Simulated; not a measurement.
# Convergence of a linear-scaling basis for fluorite-type CaF2, an end member of the CaF2–CdF2 series (96 atoms), part 2 of 2

Wanted: errors and times of a linear-scaling basis for fluorite-type CaF2, an end member of the CaF2–CdF2 series (96 atoms). A setting counts as converged where the r.m.s. difference of forces stays under 1 % of the r.m.s. force.

Kohn-Sham DFT, PBE, PAW (set soft_2), plane waves.

The cell: 32 Ca and 64 F. Sampling is at Γ alone, for a cell whose shortest periodic width is 11 Å.

So far. Step 3 (Support functions low): Forces differ from the reference by 0.52 meV/Å r.m.s., 0.069 % of their size, well within a tolerance of 1 %; the energy by -5.2 meV/atom. Step 4 (Support functions medium): Forces differ from the reference by 0.51 meV/Å r.m.s., 0.067 % of their size, well within a tolerance of 1 %; the energy by -5.2 meV/atom.

## Step 6: Support functions medium, radius 3.24 Å

Level of this step: Kohn-Sham DFT, PBE, PAW (set soft_2), localised support functions (medium).

The radius confines each support function; a larger one gives more freedom and more work per atom.

input.yaml

```yaml
crystal:
  lattice:
    - [10.926, 0.0, 0.0]
    - [0.0, 10.926, 0.0]
    - [0.0, 0.0, 10.926]
  atoms:
    [... the 96 atom lines of step 2 ...]
kpoints:
  mp_grid: { grid: [1, 1, 1] }
hamiltonian:
  xc: pbe
scf:
  occupations: { method: fermi_dirac, width: 0.025 }
  eigensolver: { kind: { support_functions: { accuracy: medium, radius: 3.24 } } }
  max_iter: 150
output:
  forces: true
  eigenvalues: true
```

Launch:

```
dft run input.yaml --threads 8 --pin off --max-ram 15872MiB --backend cpu --events-out ev --progress --plain --runs-dir out
```

Numbers of over 12 decimals in the logs are rounded to 6 here.

The log of the run:

```text
Warning: scf.eigensolver.kind.support_functions: disabling space-group detection — the functions' gradient is summed over unrotated k-points, so no spatial operation reduces the k-mesh or symmetrises the density; time reversal is kept, so that k and −k are solved as one point where they differ and the mesh holds both, and exact exchange and, on two spinor components, a DFT+U term hold to it where the run has them: [...]
Warning: basis.ecutwfc = 631 eV, auto-derived: no grid that the accuracy of the support functions lays serves the files at the lower one that their records recommend; a deck with other species or settings can derive another value
settings of this run that can trade accuracy for cost: scf.eigensolver.kind.support_functions [...]
Engine: dft, x86_64-unknown-linux-gnu
Pseudopotentials: kind: paw
Pseudopotential: Ca, paw, valence charge 10, recommended cutoff 420 eV (normal), Ca.paw
Pseudopotential: F, paw, valence charge 7, recommended cutoff 420 eV (normal), F.paw
[... 5 lines on functional and potentials left out ...]
Error: SCF: the radius of support functions is under 3.50 Å, the least for these sites at the functions' level (scf.eigensolver.kind.support_functions.accuracy). Use scf.eigensolver.kind: auto, or type scf.eigensolver.kind.support_functions.radius at least as long, [...]
```

The job ended after 2.4 s (8 threads of Intel Xeon Platinum 8488C (Sapphire Rapids), shared host; peak memory 0.37 GiB).

The program refuses radii under 3.50 Å for these atoms at this level.

## Step 7: Support functions medium, radius 3.46 Å

The radius confines each support function; a larger one gives more freedom and more work per atom.

input.yaml, the sections that differ from step 6:

```yaml
scf:
  occupations: { method: fermi_dirac, width: 0.025 }
  eigensolver: { kind: { support_functions: { accuracy: medium, radius: 3.46 } } }
  max_iter: 150
# crystal, kpoints, hamiltonian, output: as in step 6
```

The log of the run:

```text
Warning: scf.eigensolver.kind.support_functions: disabling space-group detection — the functions' gradient is summed over unrotated k-points, so no spatial operation reduces the k-mesh or symmetrises the density; time reversal is kept, so that k and −k are solved as one point where they differ and the mesh holds both, and exact exchange and, on two spinor components, a DFT+U term hold to it where the run has them: [...]
Warning: basis.ecutwfc = 631 eV, auto-derived: no grid that the accuracy of the support functions lays serves the files at the lower one that their records recommend; a deck with other species or settings can derive another value
settings of this run that can trade accuracy for cost: scf.eigensolver.kind.support_functions [...]
Engine: dft, x86_64-unknown-linux-gnu
Pseudopotentials: kind: paw
Pseudopotential: Ca, paw, valence charge 10, recommended cutoff 420 eV (normal), Ca.paw
Pseudopotential: F, paw, valence charge 7, recommended cutoff 420 eV (normal), F.paw
[... 5 lines on functional and potentials left out ...]
Error: SCF: the radius of support functions is under 3.50 Å, the least for these sites at the functions' level (scf.eigensolver.kind.support_functions.accuracy). Use scf.eigensolver.kind: auto, or type scf.eigensolver.kind.support_functions.radius at least as long, [...]
```

The job ended after 2.2 s (8 threads; peak memory 0.37 GiB).

The program refuses radii under 3.50 Å for these atoms at this level.

## Step 8: Another setting: scf.occupations.method = "cold" and scf.occupations.width = 0.001

Changed here: scf.occupations.method = "cold" and scf.occupations.width = 0.001.

This step: Kohn-Sham DFT, PBE, PAW (set soft_2), plane waves.

input.yaml, the sections that differ from step 7:

```yaml
scf:
  occupations: { method: cold, width: 0.001 }
output:
  forces: true
  stress: true
  populations: true
  dos:
    method: { smearing: { sigma: 0.1 } }
    de: 0.1
    projected: { site_lists: { Ca: [Ca], F: [F] } }
  eigenvalues: true
# crystal, kpoints, hamiltonian: as in step 7
```

The log of the run:

```text
[...]
Crystal: 96 atoms, lattice volume = 1304.318 Å³
Basis set: ecut = 420 eV, 25533 PW (Γ), exchange–correlation on 150×150×150 points (8 copies of the dense FFT grid, shifted against one another)
Bands: 480, of which v1, the nominal top of the filled ones, is band 384 counted from 1 (383 counted from 0)
Symmetry: 1 space group operations
[...]
k-points: 1
[...]
SCF iter   1: F=—  HF=-110066.094338 eV  |F-HF|=—  |Δ(HF+E_count)|=         —  Δρ=9.06e-4  dr2=1.01e-2  ethr=1.77e-3  ⟨swp⟩=7.0  Hψ=2046  notcnv=0  defer=80
[...]
SCF iter   7: F=—  HF=-110066.103640 eV  |F-HF|=—  |Δ(HF+E_count)|=   2.92e-8  S|Δr|=    0.00e0  Δρ=3.08e-6  dr2=1.06e-7  ethr=3.66e-10  ⟨swp⟩=2.0  Hψ=741  notcnv=0  defer=89
SCF iter   8: F=-110066.103640 eV  HF=-110066.103640 eV  |F-HF|=1.13e-8  |Δ(HF+E_count)|=   1.54e-7  S|Δr|=    0.00e0  Δρ=1.49e-6  dr2=2.03e-8  ethr=1.30e-11  ⟨swp⟩=15.0  Hψ=2757  notcnv=0
SCF 1 converged in 8 iterations: F = -110066.103640 eV  dr2 = 2.03e-8
[...]
SCF converged after 8 iterations
[...]
Free energy (F): -110066.103640 eV
[...]
Internal energy: -110066.103640 eV  (E = F + TS)
E sigma→0 (E₀):  -110066.103640 eV
Fermi energy:    7.230617 eV
Step filling:    the computed levels leave a gap of 6.3429 eV = 6342.9 smearing widths at the electron count; against every level under it full and every level over it empty, smearing changes F+E_penalty+E_count by +0.00e0 meV and its σ→0 estimate by +0.00e0 meV
[...]
Σ components = -110066.103640   (vs F -110066.103640, Δ=0.00e0)
--- Forces (eV/Å), atoms counted from 1 ---
  atom   1  Ca     0.15026480    -0.17315166     0.51325033
  atom   2  F     -0.05781671     0.56777821     0.21763357
  atom   3  F      0.55139949    -0.00339548     0.53304832
  atom   4  Ca     0.84967238     0.78541529     0.40748309
[...]
atom  96  F     -0.36643547     0.24780245     0.02101082
  max |Σ_I F_I| component: 3.02e-5 eV/Å
--- Stress (GPa, compression-positive) ---
        4.903624       0.256875      -0.182251
        0.256875       4.845009      -0.628697
       -0.182251      -0.628697       4.621298
  P = ⅓ Tr σ = 4.7900 GPa (47.900 kbar)
--- Band table (eV) ---
[...]
--- Löwdin populations: 96 sites ---
  site symbol       q [e]
     0     Ca      8.2566
     1      F      7.7670
     2      F      7.7672
[...]
95      F      7.7675
  spilling = 0.008792 (of n_electrons = 768.000000)
```

Wall time 10 s (8 threads); peak memory 2 GiB.

Forces differ from the reference by 0.007 meV/Å r.m.s., 0.001 % of their size, well within a tolerance of 1 %.

Runs without a result: support functions medium, radius 2.95 Å (error); support functions medium, radius 3.24 Å (error); support functions medium, radius 3.46 Å (error).

## Step 9: The ladder side by side

Differences are against the plane-wave reference (Kohn-Sham DFT, PBE, PAW (set soft_2), plane waves), whose r.m.s. force component is 0.761 eV/Å. Energies are set beside the reference only for runs with its functional, potentials and electron count. Times are for 8 threads of Intel Xeon Platinum 8488C (Sapphire Rapids), shared host. The reference's time includes Bader charges, the DOS, the stress and grids, which some other runs skip.

```
                                                              run  Δ force, r.m.s. (meV/Å)  share of r.m.s. force (%)  Δ energy (meV/atom)  Δ pressure (GPa)  Δ gap (eV)  cycles  time  host memory (GiB)
                                                        reference                        -                          -                    -                 -           -       8  69 s                  2
                                            support functions low                    0.522                     0.0686                -5.15                 -     -0.0019      11  53 s                5.3
                                         support functions medium                    0.509                     0.0668                -5.15                 -     -0.0014      12  72 s                5.4
scf.occupations.method = "cold" and scf.occupations.width = 0.001                    0.007                      0.001                    0           -1.0e-4      1.0e-4       8  10 s                  2
```

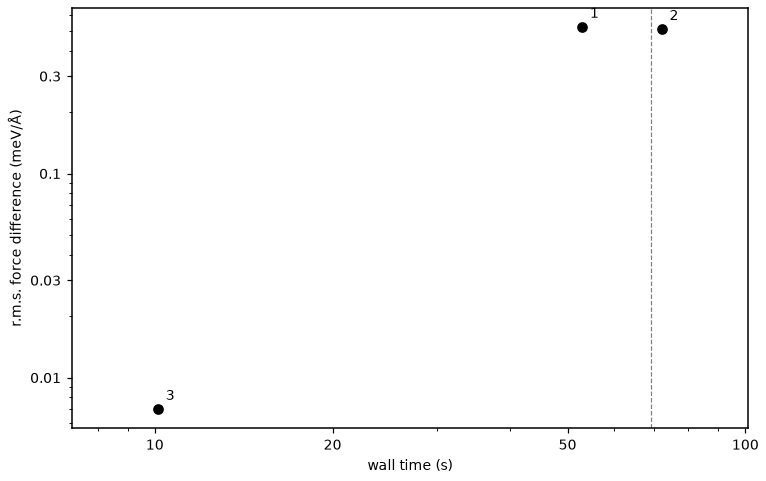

Force difference from the reference against wall time; the dashed line marks the reference's time. Points: 1 support functions low; 2 support functions medium; 3 scf.occupations.method = "cold" and scf.occupations.width = 0.001.

## Step 10: The reference in detail

The comparisons rest on this run, so its electronic structure is set out here.

Length of the force by element:

```
element  coordination  atoms  mean length of the force (eV/Å)  spread  least  most
     Ca           all     32                             1.36   0.638  0.562  3.94
      F           all     64                             1.04   0.622  0.143  3.68
```

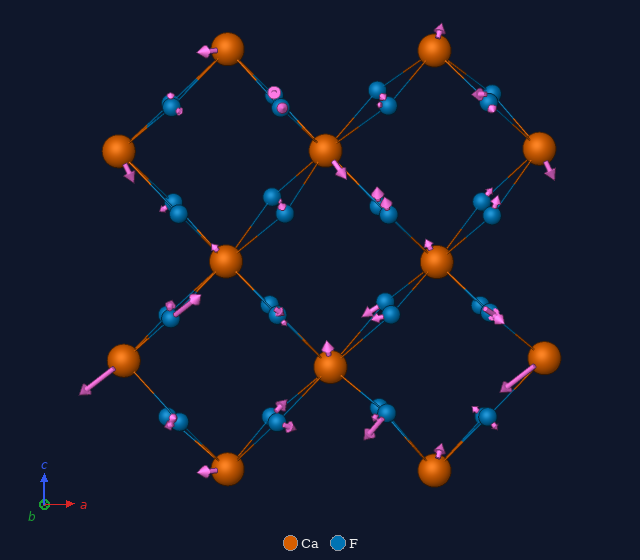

Forces as arrows; the longest in the cell is 3.94 eV/Å. Drawn is a slice 4 Å thick, seen along the normal of the ac plane.

Löwdin charges by element (they lack the spilled electrons, 0.070 e an atom on average):

```
element  coordination  atoms  mean charge (e)  spread   least    most
     Ca           all     32             1.74  0.0018    1.74    1.75
      F           all     64           -0.766   0.002  -0.770  -0.758
```

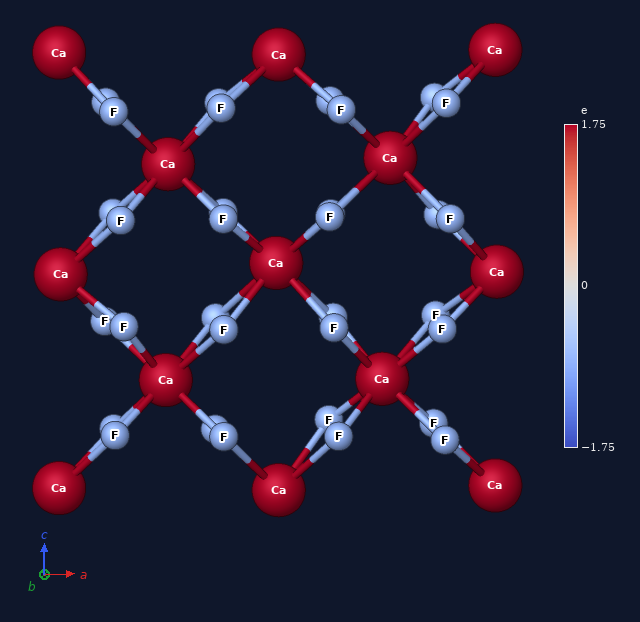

Atoms coloured by Löwdin charge. Drawn is a slice 4 Å thick, seen along the normal of the ac plane.

Bader charges by element:

```
element  coordination  atoms  mean Bader charge (e)  spread  least    most
     Ca           all     32                   1.66   0.009   1.63    1.67
      F           all     64                 -0.828  0.0065  -0.84  -0.806
```

States in the cell by windows of 1 eV, zero at the Fermi level; the larger projections on atomic orbitals stand beside the total:

```
from (eV)  to (eV)  total    F p
      -18       -7    0.0    0.0
       -7       -6   59.2   56.0
       -6       -5  146.5  140.1
       -5       -4  123.2  119.9
       -4       -3   55.1   54.2
       -3        3    0.0    0.0
        3        4    7.0    0.2
        4        5   44.2    1.4
```

The curve was stored every 0.100 eV, coarse against its broadening of 0.08 eV, so these counts are rough.

Between -26 and -18 eV lie 320 more states.

The stored curve holds about 704 of the 768 electrons; the rest, give or take the few that broadening carries across the Fermi level, lie in deeper levels below its range.

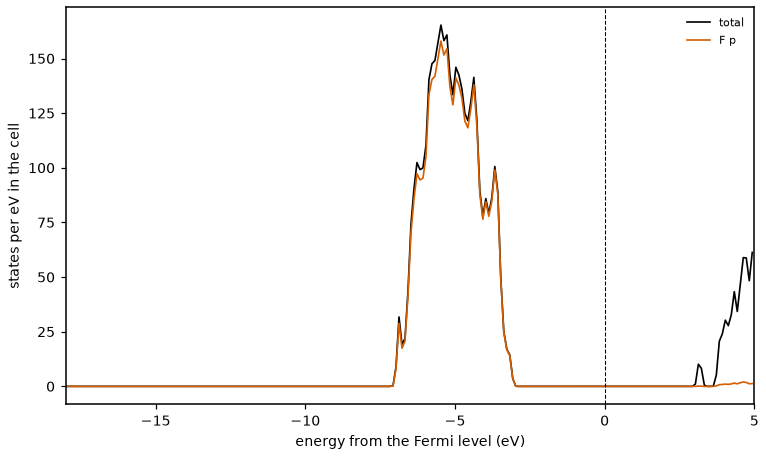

Total and projected density of states, with the broadening of the input.

The levels nearest the highest filled one (over half full), pooled over k-points and spins:

```
level less the highest filled one (eV)  occupation
                                -0.369           2
                                -0.333           2
                                -0.276           2
                                -0.232           2
                                -0.123           2
                                     0           2
                                  6.34           0
                                  6.99           0
                                  7.06           0
                                  7.17           0
                                  7.21           0
                                  7.29           0
```

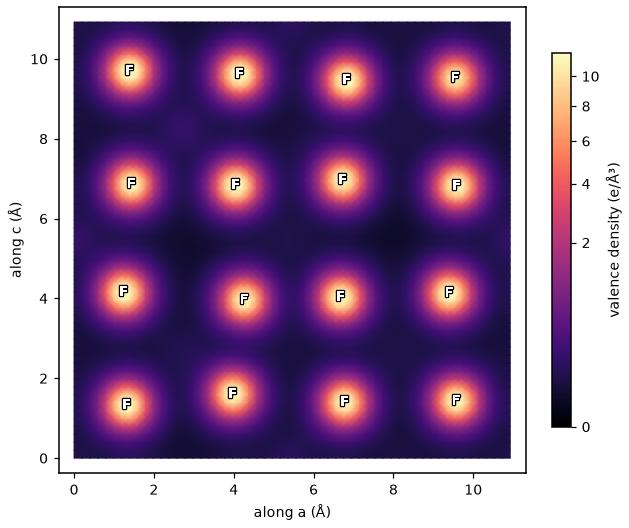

Valence density in the ac plane at fractional y = 0.115, with atoms of F within 0.2 Å of it. It is the smooth field of the valence electrons, not physical close to the nuclei. The colour scale is stretched toward low values.

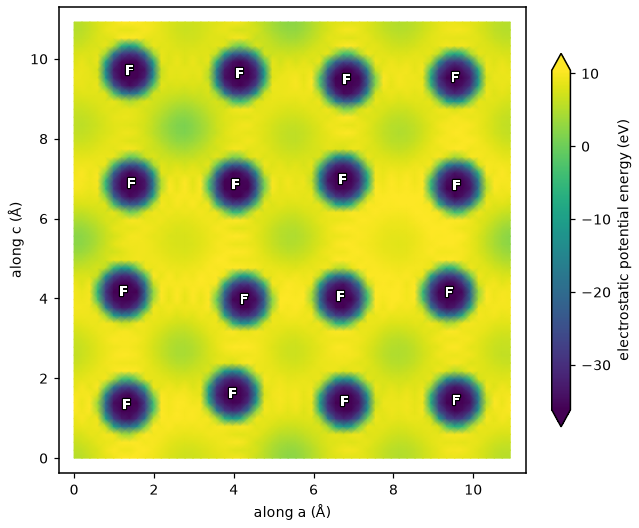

Electrostatic potential energy in the ac plane at fractional y = 0.115, with atoms of F within 0.2 Å of it. With pseudopotentials it is smooth inside the atoms' cores, unlike the true potential.

Mean Löwdin charges: Ca +1.74, F -0.77 e (they miss 0.88 % of the electrons, so they add up to more than the cell's charge). Mean Bader charges: Ca +1.66, F -0.83 e.

## Step 11: Structure statistics

Bonds and neighbours are counted at the geometry of the runs.

Density 3.18 g/cm³, 13.59 Å³ an atom.

Pair distribution functions g(r), in bins of 0.2 Å:

```
r (Å)  total   F-F  F-Ca  Ca-Ca
 1.90   0.03  0.00  0.07   0.00
 2.10   0.49  0.00  1.11   0.00
 2.30   2.74  0.09  6.08   0.00
 2.50   2.23  1.15  3.87   0.00
 2.70   1.79  3.52  0.51   0.00
 2.90   0.71  1.59  0.00   0.00
 3.10   0.09  0.19  0.00   0.00
 3.30   0.00  0.00  0.00   0.00
 3.50   0.10  0.22  0.00   0.00
 3.70   1.43  2.12  0.00   4.36
 3.90   2.18  3.10  0.00   7.21
 4.10   0.66  1.09  0.01   1.48
 4.30   0.61  0.01  1.35   0.00
 4.50   2.62  0.44  5.46   0.00
 4.70   1.83  1.62  2.50   0.00
 4.90   0.41  0.75  0.17   0.00
 5.10   0.06  0.12  0.00   0.08
 5.30   0.31  0.46  0.00   0.92
 5.50   0.63  0.89  0.02   2.01
 5.70   0.43  0.28  0.63   0.25
 5.90   1.80  1.12  2.94   0.00
 6.10   2.06  2.81  1.82   0.00
 6.30   0.63  1.31  0.08   0.05
 6.50   0.68  1.07  0.01   1.78
 6.70   1.70  2.39  0.05   5.54
 6.90   0.96  0.76  1.07   1.34
 7.10   1.36  0.06  3.00   0.00
 7.30   0.45  0.02  0.99   0.00
```

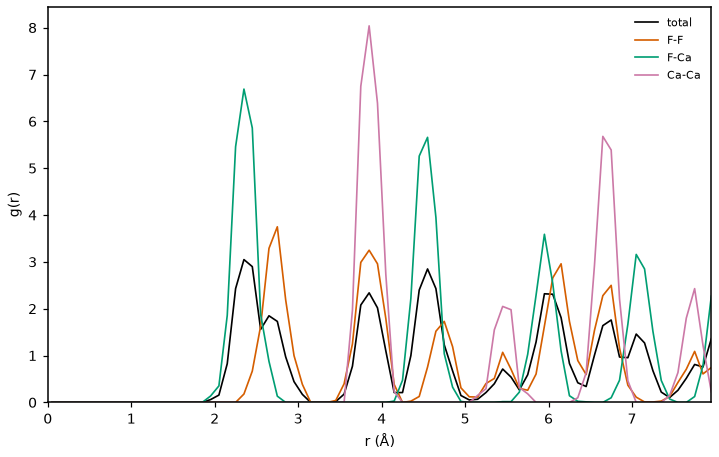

Pair distribution functions.

Bonds by pair of elements; cutoffs follow the first minimum of g(r), held within bounds set by covalent radii, and pairs that aren't listed don't count as bonded:

```
pair A-B  cutoff (Å)  bonds  mean length (Å)  spread (Å)  shortest (Å)  B about A  A about B
    F-Ca        3.08    256             2.37        0.13          1.94          4          8
```

How many atoms have how many bonded neighbours:

```
element  mean   4   8
     Ca     8   0  32
      F     4  64   0
```

For some of the pairs, g(r) has its first main peak near 2.73 Å (F-F), 2.36 Å (F-Ca) and 3.87 Å (Ca-Ca). By these cutoffs all Ca atoms have 8 and all F atoms have 4 bonded neighbours.

A closer look about F9, picked at random: 11 atoms, nearest first, numbered in the order of the input, with positions taken from that point.

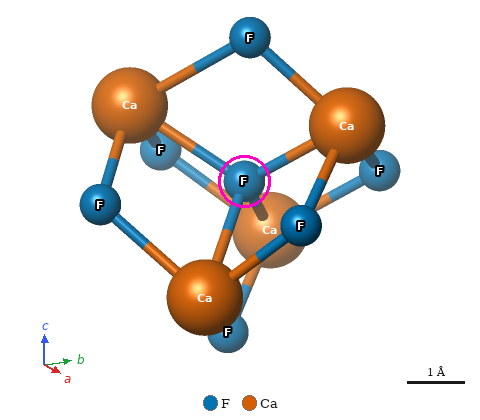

The atoms of the table, within 2.9 Å (arrows a, b, c point along x, y, z); some may hide others; the central atom is ringed.

```
atom      x      y      z  distance (Å)  bonds  Löwdin charge (e)     Fx     Fy  Fz (eV/Å)
  F9   0.00   0.00   0.00          0.00      4              -0.77  -0.20  -0.52      -0.16
Ca31   1.36   1.30   1.27          2.27      8               1.74   0.54  -0.68       0.42
Ca25  -1.32   1.26  -1.42          2.31      8               1.74  -0.19  -0.54       0.76
 Ca4  -1.41  -1.59   1.19          2.44      8               1.74   0.85   0.79       0.41
Ca10   1.48  -1.52  -1.56          2.63      8               1.75  -0.97  -0.01       2.02
 F26   0.15   2.63  -0.06          2.63      4              -0.77  -0.69   0.47      -0.28
 F59  -2.68  -0.27  -0.14          2.70      4              -0.77   0.01   0.34       0.56
 F11   2.70  -0.28  -0.02          2.72      4              -0.77   0.35   0.43      -0.39
  F5   0.22  -0.09   2.74          2.75      4              -0.77  -1.06   0.02      -0.19
 F17  -0.05  -0.21  -2.79          2.80      4              -0.77   0.66   0.26       0.09
  F2   0.01  -2.89  -0.09          2.89      4              -0.77  -0.06   0.57       0.22
```

The column of bonds counts only the pairs F-Ca within 3.08 Å; other neighbours, such as metal atoms beside each other in a compound, aren't counted, and periodic images can show an atom twice.

## Step 12: Summary of results

```yaml
free_energy_per_atom: -1146.5219 eV/atom
density: 3.181 g/cm³
pressure: 4.79 GPa
r_m_s_force_component: 0.7614 eV/Å
spacing_of_highest_filled_and_lowest_empty_level: 6.343 eV
wall_time_of_the_4_dft_runs: 3.4 min
```

**Reading.** Against plane waves at 420 eV, the forces differ by 0.51 meV/Å (0.067 %) with support functions medium. Differences between support functions and plane waves include what basis error the plane-wave run still has.

The highest filled and lowest empty levels differ by 6.34 eV at Γ alone; the mesh holds the band edges only if they fold onto it, so the gap at this level can be narrower or closed, while semilocal functionals tend to narrow gaps against experiment. With the cutoffs above, all Ca atoms have 8 and all F atoms have 4 bonded neighbours.

**Limits.** The geometry was built by rule, was displaced at random and isn't relaxed at this level: its force components are 0.76 eV/Å r.m.s. The pressure of 4.8 GPa belongs to a cell and atoms that aren't relaxed at this level.

[Logs are printed without paths, hosts, clocks, repeated set-up lines and the standing remarks that a program may print on its own settings, such as how far it seeks lower states.]

[Hosts, paths, dates, database ids (printed as entryN), source tags and the programs' standing remarks are cut or masked in the printed files.]
